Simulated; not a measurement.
A series of calculations on CH$_{9}$NSi

Part 1: Relaxation

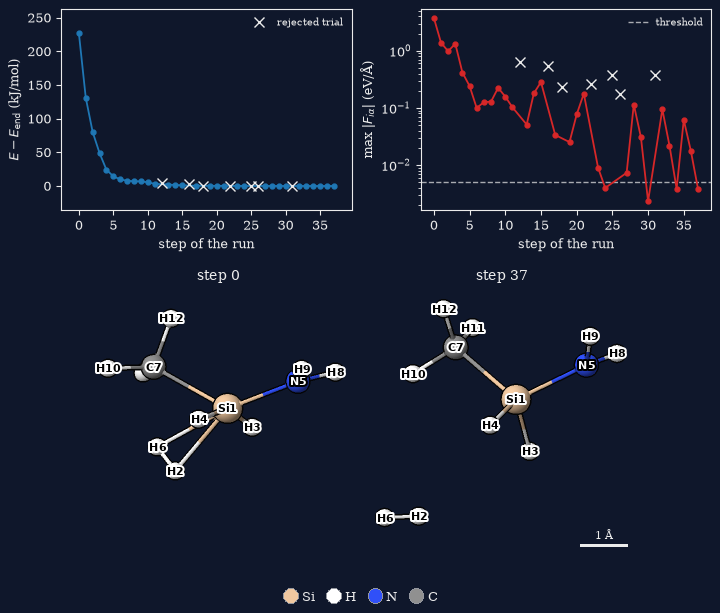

First and last geometry of a relaxation of CH₉NSi (started from a transition state, displaced along its imaginary mode), with the history of the run. Style: ball-and-stick. Shown from a free direction.

The calculation used RKS PBE0-D4/def2-TZVP. Set-up: force threshold 0.005 eV/Å; at most 200 steps.

### Read the history and describe the run.

It converged. After 30 accepted moves (37 points after the start) the energy has fallen by 227.0 kJ/mol. The largest force component goes from 3.8 to 0.0038 eV/Å. The line search rejected the trial steps at points 12, 16, 18, 22, 25, 26, 31 of the run, counted from 0. The forces were under the threshold at step 24 (counted from 0), but the run went on from there. H6 moves most after the best rigid fit: 1.93 Å. Largest moves by element: H 1.93 Å, C 0.60 Å, N 0.38 Å, Si 0.26 Å. Among the contacts that change: Si1–H6 1.816 → 3.867 Å, Si1–H2 1.790 → 3.390 Å, Si1–C7 1.968 → 1.871 Å, H2–H6 0.670 → 0.746 Å. Among the angles between lasting bonds that change: H3–Si1–H4 154.8° → 109.7°, N5–Si1–C7 133.6° → 116.4°, Si1–C7–H12 96.4° → 111.1°.

| step | E − E(0), kJ/mol | largest force component, eV/Å | note |
| --- | --- | --- | --- |
| 0 | 0.00 | 3.7633 |  |
| 1 | -95.86 | 1.3884 |  |
| 2 | -146.67 | 0.9831 |  |
| 3 | -178.01 | 1.3312 |  |
| 4 | -202.83 | 0.4167 |  |
| 5 | -212.51 | 0.2424 |  |
| 6 | -217.12 | 0.0996 |  |
| 7 | -219.16 | 0.1266 |  |
| 8 | -219.88 | 0.1286 |  |
| 9 | -220.06 | 0.2248 |  |
| 10 | -221.35 | 0.1582 |  |
| 11 | -223.73 | 0.1027 |  |
| 13 | -224.76 | 0.0512 |  |
| 14 | -225.49 | 0.1801 |  |
| 16 | -224.16 | 0.5517 | rejected |
| 17 | -226.61 | 0.0336 |  |
| 19 | -226.68 | 0.0252 |  |
| 20 | -226.74 | 0.0768 |  |
| 21 | -226.75 | 0.1780 |  |
| 23 | -226.85 | 0.0090 |  |
| 24 | -226.87 | 0.0040 |  |
| 26 | -226.85 | 0.1787 | rejected |
| 27 | -226.89 | 0.0073 |  |
| 28 | -226.89 | 0.1149 |  |
| 30 | -226.92 | 0.0023 |  |
| 31 | -226.74 | 0.3749 | rejected |
| 33 | -226.94 | 0.0219 |  |
| 34 | -226.95 | 0.0039 |  |
| 36 | -226.96 | 0.0176 |  |
| 37 | -226.96 | 0.0038 |  |

Part 2: Relaxation

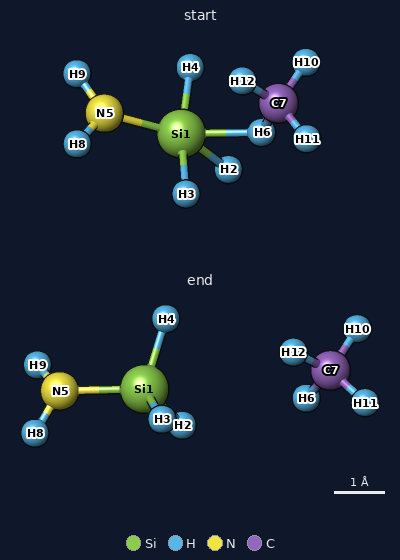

The structure of CH$_{9}$NSi (started from a transition state, displaced along its imaginary mode) before (top) and after (bottom) a relaxation, at one scale.

The picture is a ball-and-stick view, seen at a tilt.

Method: RKS PBE0-D4/def2-TZVP.

Input
```yaml
crystal:
  periodic: [false, false, false]
  atoms:
    - {symbol: Si, position_ang: [0.535861, -0.312522, -0.414666]}
    - {symbol: H, position_ang: [0.797192, -1.735075, 0.204095]}
    - {symbol: H, position_ang: [-0.659003, -0.884797, -1.211437]}
    - {symbol: H, position_ang: [1.487394, 0.328043, 0.623499]}
    - {symbol: N, position_ang: [0.835797, 0.890528, -1.585617]}
    - {symbol: H, position_ang: [-0.265376, -0.876564, 0.881922]}
    - {symbol: C, position_ang: [-0.989975, -0.143632, 1.277792]}
    - {symbol: H, position_ang: [0.387493, 0.888984, -2.500667]}
    - {symbol: H, position_ang: [1.567031, 1.600284, -1.533313]}
    - {symbol: H, position_ang: [-0.620513, 0.092662, 2.271100]}
    - {symbol: H, position_ang: [-1.924388, -0.676601, 1.222742]}
    - {symbol: H, position_ang: [-1.151514, 0.828791, 0.764651]}
basis:
  gaussian: {orbitals: def2-TZVP}
hamiltonian: {xc: pbe0, dispersion: d4}
relax: {f_tol: 0.005, max_steps: 200}
```

Launched with:
```bash
dft run in.yaml --threads 4 --pin off --events-out ev --progress --plain --max-ram 9574MiB
```

### Describe what moved and what it gained.

Over 23 geometry steps the energy falls by 56.2 kcal/mol. Largest force component: 1.5 eV/Å at the start, 0.0043 eV/Å at the end. The largest move after the best rigid fit is that of H8, 1.29 Å. By element the largest moves are H 1.29 Å, C 1.05 Å, N 1.03 Å, Si 0.82 Å. Some distances before and after: Si1–H6 1.625 → 3.274 Å, Si1–C7 2.285 → 3.836 Å, Si1–H2 1.573 → 1.494 Å, Si1–H3 1.546 → 1.485 Å. Bonds break, among them: Si1–H6 (1.63 → 3.27 Å). Among the angles between lasting bonds that change: H3–Si1–H4 167.0° → 110.6°, H2–Si1–N5 151.5° → 115.8°, H2–Si1–H3 89.8° → 107.3°.

Part 3: Reaction

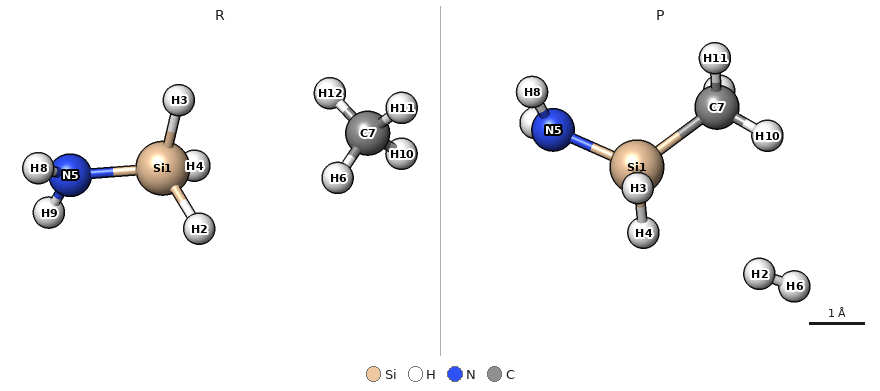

Reactant (R) and product (P) of one elementary step of CH₉NSi. Style: ball-and-stick. Shown at a tilt.

Stationary points at PBE0-D4/def2-TZVP, single-point energies with CCSD(T)/CBS (def2-TZVPP where no basis is named). The energies are electronic, without zero-point or thermal terms, and both ends are the relaxed geometries reached downhill from the saddle, with any fragments still in contact. CCSD(T)/CBS stands for a frozen-core estimate: MP2 correlation extrapolated from def2-TZVPP and def2-QZVPP, CCSD(T) minus MP2 from the smaller set.

R:
```xyz
12

Si    0.6564    0.2785   -0.9817
H     1.0345   -1.0914   -0.5199
H    -0.7897    0.2472   -1.3200
H     0.9098    1.2110    0.1464
N     1.5071    0.8678   -2.3554
H    -0.6873   -1.2350    1.5915
C    -1.4236   -0.6230    2.1128
H     1.3239    0.4740   -3.2641
H     2.4762    1.1289   -2.2695
H    -1.0466   -0.3680    3.1028
H    -2.3547   -1.1808    2.2091
H    -1.6059    0.2911    1.5481
```

P:
```xyz
12

Si    0.3981    0.1258   -0.4256
H     0.5292   -2.8558    1.1821
H     0.1655   -1.2274   -1.0031
H     1.6891    0.1401    0.3155
N     0.5696    1.2104   -1.7504
H     0.5783   -2.9413    1.9219
C    -0.9830    0.4973    0.7806
H    -0.0924    1.2041   -2.5087
H     0.9567    2.1296   -1.6148
H    -1.0062   -0.2499    1.5792
H    -1.9556    0.4876    0.2816
H    -0.8493    1.4795    1.2417
```

### What is the transition state like, and how high is the barrier?

Counted by bonded pieces, R holds CH₄ + SiH₅N and P holds CH₇NSi + H₂. From R over the saddle to P, bonds form: Si1–C7 (3.84 → 2.13 → 1.87 Å), H2–H6 (2.73 → 1.09 → 0.75 Å). Bonds break: Si1–H2 (1.49 → 1.68 → 3.39 Å), H6–C7 (1.09 → 1.40 → 3.95 Å). The saddle has one imaginary mode, 1370i cm⁻¹. The end R keeps a soft imaginary mode of 20i cm⁻¹, so it isn't quite a minimum. With CCSD(T)/CBS the barrier is 304.8 kJ/mol from R and 280.5 kJ/mol from P, and P lies 24.3 kJ/mol above R.

Saddle geometry:

```xyz
12

Si    0.4483   -0.2195   -0.3859
H     0.6620   -1.7017    0.3703
H    -0.5799   -0.9394   -1.1908
H     1.5036    0.2517    0.5566
N     0.8309    0.9156   -1.6147
H    -0.1071   -1.1309    0.8982
C    -0.9645   -0.0673    1.1964
H     0.3708    0.9401   -2.5109
H     1.5523    1.6127   -1.5200
H    -0.6111    0.0732    2.2194
H    -1.8795   -0.6617    1.1655
H    -1.2258    0.9272    0.8160
```

The saddle point in the same view, with dashed sticks for the bonds that form or break:

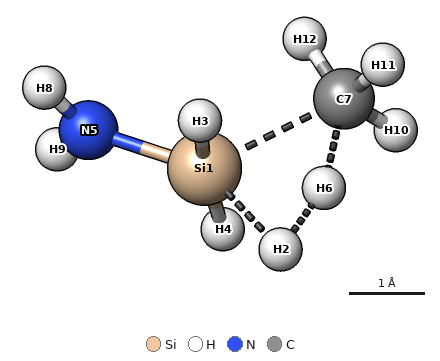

Part 4: Path

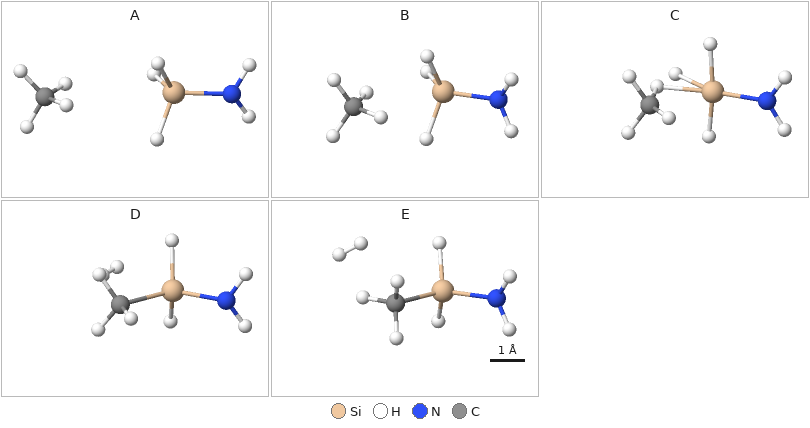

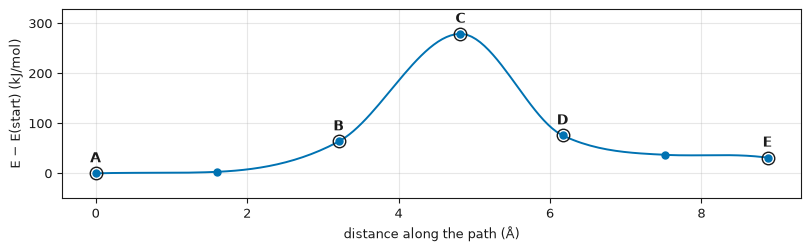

A nudged-elastic-band calculation for CH₉NSi, made up of SiNH5 and CH4. Images are numbered from 0 (start) to 6 (end). Frames A to E are images 0, 2, 3, 4, 6. The picture is a ball-and-stick view, seen at a tilt.

These are results of an electronic-structure code, RKS PBE0-D4/def2-SVP, not measurements. Settings: 5 movable images; climbing image.

Q: Describe the mechanism and the energy profile.

A: Forward barrier 279.0 kJ/mol, backward barrier 247.6 kJ/mol, with image 3 at the top; the reaction energy is +31.3 kJ/mol. Breaking: C–H (1.09 → 3.95 Å), H–Si (1.49 → 3.39 Å). Forming: H–H (2.73 → 0.75 Å), C–Si (3.84 → 1.87 Å). The band converged in 20 iterations. The largest component of the band force went from 4.8 to 0.042 eV/Å. The climbing image converged on the top of the path. The largest force component is 0.29 eV/Å at the start and 0.54 eV/Å at the end; unless such forces sit on atoms held in place, that end is no minimum, and the barrier measured from it can be far off.

Limits of the set-up: the start holds two separate molecules, 2.7 Å apart at their closest, whose relative position is a soft coordinate.

Cost: 100 s on 4 threads of Arm Neoverse V2 (shared host).
